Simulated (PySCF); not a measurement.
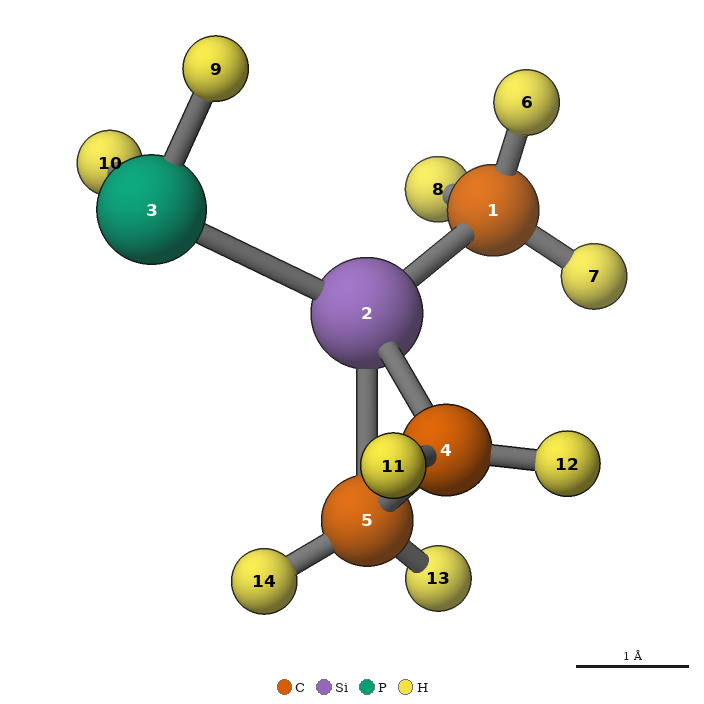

Numbered structure. The computed structure is the end point of a PBE0-D3(BJ)/def2-SVP optimisation. No frequency run is at hand to confirm it as a minimum.

What is the geometry at P3?

P3 has 3 neighbours (Si2 at 2.24, H9 at 1.43, H10 at 1.43 Å); the arrangement is trigonal pyramidal.

What is the geometry at C1?

C1 has 4 neighbours (Si2 at 1.87, H6 at 1.10, H7 at 1.10, H8 at 1.10 Å); the arrangement is tetrahedral.

What is the dihedral angle C1–Si2–C4–C5?

105° in size, that is anticlinal.

Time and hardware: the PBE0-D3(BJ)/def2-SVP geometry optimisation behind this (14 atoms in its input) needed 47 s of wall time on one thread of Arm Neoverse V2, with a peak memory of 0.49 GiB. The host was shared, so the time is rough.
